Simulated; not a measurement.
# Alloy of CsPbI3 and CsSnI3 (6 of 8 Pb sites exchanged), 40 atoms with displaced atoms, part 3 of 3

PAW.

## (4) Single point with r²SCAN

in.yaml reads:

```yaml
crystal:
  lattice:
    - [12.367366, 0.000000, 0.000000]
    - [0.000000, 12.367366, 0.000000]
    - [0.000000, 0.000000, 12.367366]
  atoms:
    - { symbol: Cs, position: [0.002591, 0.007029, 0.003082] }
    - { symbol: Cs, position: [0.995874, 0.001528, 0.503983] }
    - { symbol: Cs, position: [0.996081, 0.497671, 0.998022] }
    - { symbol: Cs, position: [0.007478, 0.501697, 0.499525] }
    - { symbol: Cs, position: [0.503747, 0.003080, 0.004096] }
    - { symbol: Cs, position: [0.503625, 0.996112, 0.502773] }
    - { symbol: Cs, position: [0.501800, 0.491143, 0.003274] }
    - { symbol: Cs, position: [0.495751, 0.505186, 0.499701] }
    - { symbol: Sn, position: [0.248625, 0.249559, 0.256247] }
    - { symbol: Sn, position: [0.251438, 0.250080, 0.751518] }
    - { symbol: Sn, position: [0.247736, 0.758334, 0.251833] }
    - { symbol: Sn, position: [0.750736, 0.248347, 0.753017] }
    - { symbol: Sn, position: [0.748951, 0.750316, 0.246526] }
    - { symbol: Sn, position: [0.755872, 0.745069, 0.754972] }
    - { symbol: Pb, position: [0.254302, 0.747785, 0.745920] }
    - { symbol: Pb, position: [0.750386, 0.249908, 0.252040] }
    - { symbol: I, position: [0.243217, 0.254594, 0.003081] }
    - { symbol: I, position: [0.253258, 0.255943, 0.503148] }
    - { symbol: I, position: [0.252191, 0.747558, 0.001334] }
    - { symbol: I, position: [0.253314, 0.756000, 0.493306] }
    - { symbol: I, position: [0.751293, 0.247238, 0.000250] }
    - { symbol: I, position: [0.751056, 0.253457, 0.502474] }
    - { symbol: I, position: [0.746298, 0.750991, 0.997734] }
    - { symbol: I, position: [0.754596, 0.748241, 0.498127] }
    - { symbol: I, position: [0.996696, 0.248684, 0.255956] }
    - { symbol: I, position: [0.996405, 0.247205, 0.747424] }
    - { symbol: I, position: [0.005677, 0.751904, 0.252109] }
    - { symbol: I, position: [0.000027, 0.754162, 0.743103] }
    - { symbol: I, position: [0.497442, 0.247301, 0.247681] }
    - { symbol: I, position: [0.498979, 0.253655, 0.747445] }
    - { symbol: I, position: [0.504032, 0.743853, 0.247335] }
    - { symbol: I, position: [0.504852, 0.758498, 0.747700] }
    - { symbol: I, position: [0.243067, 0.997875, 0.256543] }
    - { symbol: I, position: [0.249253, 0.001269, 0.755321] }
    - { symbol: I, position: [0.247981, 0.496100, 0.249333] }
    - { symbol: I, position: [0.248921, 0.506512, 0.751071] }
    - { symbol: I, position: [0.746500, 0.001820, 0.246953] }
    - { symbol: I, position: [0.746166, 0.006593, 0.759197] }
    - { symbol: I, position: [0.756378, 0.504250, 0.250223] }
    - { symbol: I, position: [0.744542, 0.498506, 0.745897] }
  symmetry: { detect: false }
kpoints:
  mp_grid: { grid: [1, 1, 1], shift: [0.25, 0.25, 0.25] }
hamiltonian:
  xc: r2scan
scf:
  occupations: { method: fermi_dirac, width: 0.01 }
output:
  forces: true
  eigenvalues: true
  populations: true
  eigenstates: { kpoints: [[0.25, 0.25, 0.25]], e_range: [-6.0, 6.0], localisation: true }
```

Started as:

```
$ dft run in.yaml --threads 4 --pin off --max-ram 42750MiB --runs-dir r --events-out ev --progress --plain
```

Output:

```text
Pseudopotentials: kind: paw
Functional definition: r2SCAN
  parameter k0 = 0.174
  parameter k1 = 0.065
  parameter a1 = 4.9479
  exchange = r2scan_x(k0 = k0, k1 = k1, a1 = a1)
  correlation = r2scan_c
Crystal: 40 atoms, lattice volume = 1891.610 Å³
Basis set: ecut = 500 eV, 47937 PW (Γ), exchange–correlation on 384×384×384 points (64 copies of the dense FFT grid, shifted against one another)
Bands: 356, of which v1, the nominal top of the filled ones, is band 296 counted from 1 (295 counted from 0)
Symmetry: 1 space group operations
k-points: 1
Non-local potential: Cs, projectors of the file, l = 0: 3, l = 1: 2, l = 2: 2, l = 3: 2
Non-local potential: Sn, projectors of the file, l = 0: 2, l = 1: 2, l = 2: 2, l = 3: 2
Non-local potential: Pb, projectors of the file, l = 0: 2, l = 1: 2, l = 2: 2, l = 3: 2
Non-local potential: I, projectors of the file, l = 0: 2, l = 1: 2, l = 2: 2, l = 3: 2
PAW form: soft (Blöchl's): semilocal exchange-correlation on the pseudo side does not see the compensation charge
PAW frozen core: Cs, regenerated for the run's functional (the file was generated under x = pbe(κ = 0.804, μ = 0.2195149727645171), c = pbe(β = 0.06672455060314922))
PAW frozen core: Sn, regenerated for the run's functional (the file was generated under x = pbe(κ = 0.804, μ = 0.2195149727645171), c = pbe(β = 0.06672455060314922))
PAW frozen core: Pb, regenerated for the run's functional (the file was generated under x = pbe(κ = 0.804, μ = 0.2195149727645171), c = pbe(β = 0.06672455060314922))
PAW frozen core: I, regenerated for the run's functional (the file was generated under x = pbe(κ = 0.804, μ = 0.2195149727645171), c = pbe(β = 0.06672455060314922))
PAW one-centre angular grid: Cs, 302 points (default); XC on 160 Gauss nodes
PAW one-centre angular grid: Sn, 590 points (default); XC on 249 of its mesh's 2787 points in the sphere
PAW one-centre angular grid: Pb, 590 points (default); XC on 160 Gauss nodes
PAW one-centre angular grid: I, 590 points (default); XC on 160 Gauss nodes
Initial density: superposition of atomic densities (neutral atoms: chi_scale 0, normalization atom), corrected by the library's trained network
Initial wavefunctions: pseudopotential atomic-orbital guess
Functional: x = r2scan, c = r2scan; τ floored in thin density (d = 2e-4 eV/Å³)
SCF iter   1: F=—  HF=-286276.861999 eV  |F-HF|=—  |Δ(HF+E_count)|=         —  Δρ=2.95e-3  dr2=1.59e-1  dr2_τ=1.63e-2  ethr=1.77e-3  ⟨swp⟩=9.0  Hψ=1678  notcnv=0  defer=19
preconditioner: auto → Resta (q_TF=auto, 2.248 Å⁻¹)  ε∞=2.8  [insulator: Δε(μ)=2.467 eV  Ē_g=10.284 eV  σ=0.010 eV  W_gap=1.00  n_scr=364 (ndim 8)  ℏωp=13.7 eV  f_vac=0.140  D(μ)=0.00/eV (n_scr^D=0)  ε∞_Penn≈2.8]
SCF iter   2: F=—  HF=-286276.981278 eV  |F-HF|=—  |Δ(HF+E_count)|=   1.19e-1  Δρ=1.25e-3  dr2=3.03e-2  dr2_τ=8.99e-4  ethr=2.69e-5  ⟨swp⟩=4.0  Hψ=601  notcnv=0  defer=55
SCF iter   3: F=—  HF=-286276.977303 eV  |F-HF|=—  |Δ(HF+E_count)|=   3.97e-3  Δρ=3.59e-4  dr2=2.12e-3  dr2_τ=1.89e-4  ethr=5.12e-6  ⟨swp⟩=4.0  Hψ=721  notcnv=0  defer=55
SCF iter   4: F=—  HF=-286276.977878 eV  |F-HF|=—  |Δ(HF+E_count)|=   5.75e-4  Δρ=9.56e-5  dr2=1.57e-4  dr2_τ=9.60e-6  ethr=3.59e-7  ⟨swp⟩=2.0  Hψ=477  notcnv=0  defer=55
SCF iter   5: F=—  HF=-286276.977998 eV  |F-HF|=—  |Δ(HF+E_count)|=   1.20e-4  Δρ=2.67e-5  dr2=1.47e-5  dr2_τ=3.12e-7  ethr=2.66e-8  ⟨swp⟩=2.0  Hψ=467  notcnv=0  defer=55
SCF iter   6: F=—  HF=-286276.978234 eV  |F-HF|=—  |Δ(HF+E_count)|=   2.36e-4  Δρ=5.50e-6  dr2=8.00e-7  dr2_τ=1.89e-8  ethr=2.49e-9  ⟨swp⟩=2.0  Hψ=477  notcnv=0  defer=55
SCF iter   7: F=—  HF=-286276.978234 eV  |F-HF|=—  |Δ(HF+E_count)|=   5.27e-7  Δρ=2.02e-6  dr2=1.85e-7  dr2_τ=2.75e-9  ethr=1.69e-11  ⟨swp⟩=17.0  Hψ=2447  notcnv=0
SCF iter   8: F=-286276.978234 eV  HF=-286276.978234 eV  |F-HF|=5.24e-10  |Δ(HF+E_count)|=   8.67e-9  Δρ=5.86e-7  dr2=1.48e-8  dr2_τ=2.11e-10  ethr=1.69e-11  ⟨swp⟩=5.0  Hψ=1097  notcnv=0
SCF 1 converged in 8 iterations: F = -286276.978234 eV  dr2 = 1.48e-8
NSCF: frozen V_eff on 1 k-points
SCF converged after 8 iterations
Free energy (F): -286276.978234 eV
Harris-Foulkes:  -286276.978234 eV  (|F-HF|=5.24e-10)
Internal energy: -286276.978234 eV  (E = F + TS)
E sigma→0 (E₀):  -286276.978234 eV
Fermi energy:    5.436728 eV
--- Per-component energies (eV) ---
  E_band       = -11696.729985
  E_kinetic    = 7344.804438
  E_local      = -70489.277287  (includes V_loc(G=0)·N_el)
  E_nonlocal   = -1439.202317
  E_hartree    = 35597.924557
  E_xc         = -6875.381495
  E_vxc        = -5381.673722  (∫ρ·V_xc dr)
  E_paw        = -202668.629857  (= ΣΔE_a)
  E_vpaw       = -13241.199541  (= ΣTr[D̂ρ^β])
  E_aug_tail   = -0.000693  (compensation charges beyond the density's cutoff)
  E_vtau       = 313.959675  (kinetic-family band-sum trace: ∫τ·v_τ [+ j·A + Jᵃ·Aᵃ] dr)
  E_ewald      = -47755.710809
  E_core_change = 8.495230  (= ΣΔE_core)
  E_smearing   = -0.000000  (= −TS)
  E_closure    = 0.000000  (closes the sum)
  Σ components = -286276.978234   (vs F -286276.978234, Δ=0.00e0)
--- Forces (eV/Å), atoms counted from 1 ---
  atom   1  Cs     0.00308431    -0.01871817    -0.01366213
  atom   2  Cs    -0.01510063    -0.00718434    -0.00019930
  atom   3  Cs     0.03700654     0.01048022     0.02474974
  atom   4  Cs    -0.03778135     0.00498979    -0.01876760
  atom   5  Cs    -0.02142421    -0.02228364    -0.02736750
  atom   6  Cs     0.02060540     0.00767694     0.01040864
  atom   7  Cs    -0.03145428     0.03406116     0.00605400
  atom   8  Cs     0.03286106    -0.00245116    -0.00875480
  atom   9  Sn     0.00746571     0.20851249    -0.15746057
  atom  10  Sn    -0.03496130    -0.05237069     0.10611183
  atom  11  Sn     0.11249008    -0.38135445    -0.27667035
  atom  12  Sn    -0.02823558     0.00961153    -0.09099118
  atom  13  Sn     0.04201231     0.00219738     0.24406219
  atom  14  Sn    -0.16113752     0.12224320    -0.31742852
  atom  15  Pb     0.00245305     0.32370400     0.20661033
  atom  16  Pb    -0.12860520     0.11459511     0.04594477
  atom  17  I      0.01723997    -0.04321597    -0.02950219
  atom  18  I     -0.02552606    -0.03736899    -0.00595186
  atom  19  I     -0.01978032     0.03812576    -0.03249613
  atom  20  I      0.02790492    -0.03270571     0.19301177
  atom  21  I      0.00101210     0.08464130    -0.11810365
  atom  22  I     -0.04999111    -0.04812934     0.13807628
  atom  23  I      0.07388315    -0.03551282     0.08098934
  atom  24  I     -0.03318295     0.05857787     0.00753278
  atom  25  I      0.36564561    -0.02266366    -0.00680712
  atom  26  I      0.15710586     0.04702939     0.02026449
  atom  27  I     -0.19578117     0.00171575    -0.04332619
  atom  28  I     -0.02763803    -0.02303186     0.04915956
  atom  29  I     -0.19365624     0.01154091     0.01232318
  atom  30  I     -0.08166276    -0.01210388     0.06031257
  atom  31  I     -0.03265433     0.04784530     0.01814186
  atom  32  I      0.06232952    -0.05114571    -0.02895643
  atom  33  I      0.06157345     0.15958679    -0.04633183
  atom  34  I      0.00479329     0.35087202    -0.02126957
  atom  35  I      0.00258119     0.08477155     0.05199603
  atom  36  I      0.00044141    -0.61667807    -0.01736622
  atom  37  I      0.01051161    -0.24867339     0.02758709
  atom  38  I      0.03393670    -0.33776859    -0.07340451
  atom  39  I     -0.02334658     0.03377533    -0.04623143
  atom  40  I      0.06497956     0.23681471     0.07770631
  max |Σ_I F_I| component: 8.06e-6 eV/Å
--- Band table (eV) ---
  k-point 0: bands = ["-41.1133", "-41.0955", "-41.0674", "-41.0671", "-41.0603", "-41.0508", "-41.0489", "-41.0479", "-41.0177", "-41.0165", "-41.0153", "-41.0085", "-41.0049", "-41.0046", "-40.9966", "-40.9881", "-40.9861", "-40.9844", "-40.9758", "-40.9748", "-40.9737", "-40.9659", "-40.9642", "-40.9620", "-40.9604", "-40.9580", "-40.9568", "-40.9542", "-40.9479", "-40.9477", "-40.9468", "-40.9458", "-40.9455", "-40.9439", "-40.9426", "-40.9424", "-40.9415", "-40.9403", "-40.9379", "-40.9321", "-40.9311", "-40.9310", "-40.9300", "-40.9258", "-40.9213", "-40.9205", "-40.9203", "-40.9198", "-40.9188", "-40.9148", "-40.9134", "-40.9052", "-40.9026", "-40.9007", "-40.8994", "-40.8993", "-40.8988", "-40.8982", "-40.8971", "-40.8962", "-40.8961", "-40.8950", "-40.8877", "-40.8846", "-40.8832", "-40.8786", "-40.8773", "-40.8690", "-40.8679", "-40.8590", "-40.8574", "-40.8509", "-40.8501", "-40.8497", "-40.8491", "-40.8477", "-40.8469", "-40.8409", "-40.8398", "-40.8385", "-40.8298", "-40.8293", "-40.8287", "-40.8283", "-40.8267", "-40.8246", "-40.8235", "-40.8164", "-40.8160", "-40.8152", "-40.8148", "-40.7990", "-40.7987", "-40.7978", "-40.7976", "-40.7963", "-40.7924", "-40.7913", "-40.7913", "-40.7908", "-40.7901", "-40.7897", "-40.7878", "-40.7860", "-40.7735", "-40.7725", "-40.7724", "-40.7715", "-40.7569", "-40.7568", "-40.7523", "-40.7512", "-40.7435", "-40.7424", "-40.6909", "-40.6898", "-40.6797", "-40.6786", "-40.6539", "-40.6529", "-17.7340", "-17.7215", "-17.7086", "-17.7048", "-17.6982", "-17.6945", "-17.6933", "-17.6834", "-17.5681", "-17.5631", "-17.5470", "-17.5447", "-17.5427", "-17.5360", "-17.5343", "-17.5280", "-17.5210", "-17.5193", "-17.5162", "-17.5130", "-17.5051", "-17.5048", "-17.5047", "-17.5013", "-17.4939", "-17.4912", "-17.4887", "-17.4885", "-17.4852", "-17.4814", "-17.4743", "-17.4741", "-17.4685", "-17.4651", "-17.4549", "-17.4534", "-17.4518", "-17.4403", "-12.9033", "-12.9031", "-12.8975", "-12.8814", "-12.8273", "-12.8269", "-12.8203", "-12.8194", "-12.8164", "-12.8105", "-8.5440", "-8.4347", "-8.4054", "-8.3333", "-8.2732", "-8.2577", "-8.1691", "-8.1168", "-8.0179", "-8.0032", "-7.9974", "-7.9893", "-7.9787", "-7.9680", "-7.9495", "-7.9325", "-7.9089", "-7.8833", "-7.8304", "-7.7816", "-7.7626", "-7.7504", "-7.7281", "-7.7008", "-4.1745", "-4.1700", "-4.1646", "-4.1602", "-4.1584", "-4.1566", "-4.1481", "-4.1467", "-4.1438", "-4.1428", "-4.1408", "-4.1382", "-4.1365", "-4.1352", "-4.1342", "-4.1326", "-4.1292", "-4.1271", "-4.1262", "-4.1239", "-4.1217", "-4.1203", "-4.1149", "-4.1137", "-3.8433", "-3.7280", "-2.7806", "-2.7690", "-2.6868", "-2.2546", "-2.1396", "-1.7926", "0.5220", "0.5403", "0.6003", "0.6299", "0.6431", "0.7467", "0.7693", "0.7874", "0.8196", "0.8504", "0.8931", "0.9999", "1.6855", "1.6934", "1.7141", "1.7468", "1.8109", "1.8219", "1.8441", "1.8649", "1.8811", "1.8951", "1.9189", "1.9281", "2.1012", "2.1300", "2.1476", "2.1705", "2.1912", "2.2519", "2.2781", "2.2934", "2.3442", "2.3536", "2.3766", "2.5140", "2.5304", "2.5463", "2.5696", "2.5866", "2.6765", "2.6859", "2.7023", "2.7182", "2.7500", "2.7701", "2.7816", "2.8193", "2.8382", "2.8501", "2.8558", "2.8617", "2.8729", "2.8842", "2.8900", "2.9101", "2.9266", "2.9390", "2.9487", "3.1547", "3.2066", "3.2263", "3.2439", "3.2522", "3.2661", "3.2901", "3.4277", "3.4999", "3.5966", "3.9118", "4.0150", "4.1960", "6.6777", "6.7168", "6.8861", "6.9696", "6.9885", "7.0987", "7.1410", "7.1595", "7.2069", "7.2398", "7.2717", "7.3047", "8.3621", "8.9475", "8.9531", "9.0209", "9.0702", "9.1236", "9.1358", "9.1633", "9.1823", "9.1930", "9.3161", "9.3285", "9.3683", "9.3914", "9.4205", "9.4487", "9.4632", "9.4947", "9.5150", "9.5582", "9.5768", "9.5849", "9.5961", "9.6125", "9.6362", "9.7006", "9.7191", "9.7359", "9.8088", "9.8253", "9.8727", "9.8875", "9.9179", "9.9401", "9.9564", "9.9815", "10.0128", "10.0228", "10.0379", "10.0681", "10.0744", "10.0827", "10.0970", "10.3368", "10.3637", "10.3716", "10.5071", "10.5216"]
--- Löwdin populations: 40 sites ---
  site symbol       q [e]
     0     Cs      8.2513
     1     Cs      8.2521
     2     Cs      8.2499
     3     Cs      8.2523
     4     Cs      8.2515
     5     Cs      8.2502
     6     Cs      8.2508
     7     Cs      8.2518
     8     Sn     13.6600
     9     Sn     13.6591
    10     Sn     13.6620
    11     Sn     13.6609
    12     Sn     13.6606
    13     Sn     13.6593
    14     Pb     13.6212
    15     Pb     13.6221
    16      I     17.3246
    17      I     17.2926
    18      I     17.3399
    19      I     17.3021
    20      I     17.3201
    21      I     17.3247
    22      I     17.2795
    23      I     17.3366
    24      I     17.3150
    25      I     17.3115
    26      I     17.3030
    27      I     17.3129
    28      I     17.3259
    29      I     17.3063
    30      I     17.3118
    31      I     17.3271
    32      I     17.2784
    33      I     17.3241
    34      I     17.3341
    35      I     17.3088
    36      I     17.3203
    37      I     17.3171
    38      I     17.3206
    39      I     17.2981
  spilling = 0.002112 (of n_electrons = 592.000000)
```

Run time: 2.4 min. Hardware: 4 threads of AMD EPYC 7R13, shared host; peak memory 8.4 GiB.

At the single k point (¼, ¼, ¼) the filled levels end at 4.196 eV and the empty ones begin at 6.678 eV, a spacing of 2.48 eV.

Frontier states and how far they spread:

```
level (eV)  spin  filling  atoms sharing it  main element  its share  largest atom
     -0.28  both     2.00              24.0             I       0.64             –
     -0.18  both     2.00              23.3             I       0.63             –
      0.00  both     2.00              24.9             I       0.54             –
      2.48  both     0.00              17.5            Sn       0.49   Sn10 (0.11)
      2.52  both     0.00              17.5            Sn       0.51    Sn9 (0.11)
      2.69  both     0.00              13.8            Sn       0.61   Sn13 (0.12)
      2.77  both     0.00              16.3            Sn       0.49   Sn13 (0.11)
      2.79  both     0.00              16.4            Sn       0.48   Sn12 (0.13)
```

Root-mean-square force by element: Cs 0.04, Sn 0.30, Pb 0.30, I 0.22 eV/Å; the largest is 0.62 eV/Å.

Against PBEsol, the force components have a slope of 1.073 and differ by 0.013 eV/Å rms.

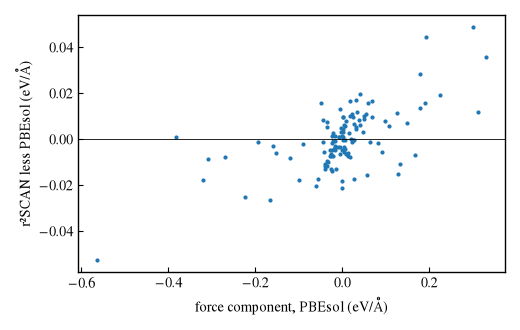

Change of each force component from PBEsol to r²SCAN.

## (5) Summary of results

The summary covers parts 1 to 3.

| level | time | top filled to lowest empty (eV) | pressure (GPa) | force change (eV/Å rms) |
| --- | --- | --- | --- | --- |
| PBEsol | 94 s (4 CPU threads) | 2.29 | -0.29 | 0 |
| HSE06 | 85 s (GPU) | 2.90 | - | 0.011 |
| r²SCAN | 2.4 min (4 CPU threads) | 2.48 | - | 0.013 |

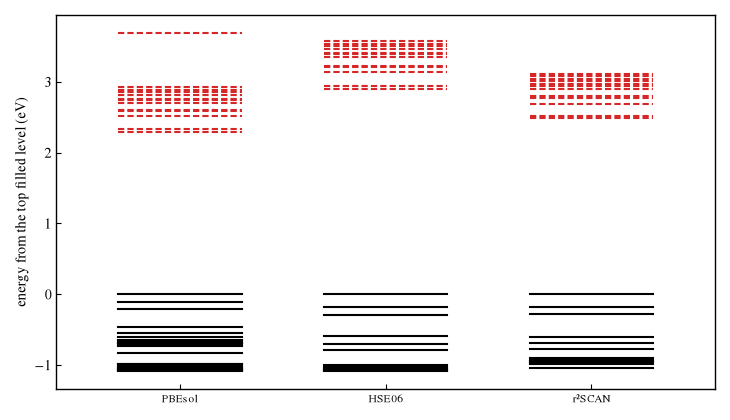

Levels near the gap by PBEsol, HSE06, r²SCAN: filled black, empty red and dashed.

**In words.** At the same k points, PBEsol gives a spacing 0.61 eV smaller and r²SCAN gives a spacing 0.41 eV smaller than the 2.90 eV of HSE06. HSE06 forces are 5 % stiffer than those of PBEsol by the slope, and differ by 0.01 eV/Å rms. No spin–orbit coupling is included; with elements this heavy it would shift the edges. With one k point the spacing samples only the states that fold onto it, so it can exceed the gap over the zone.
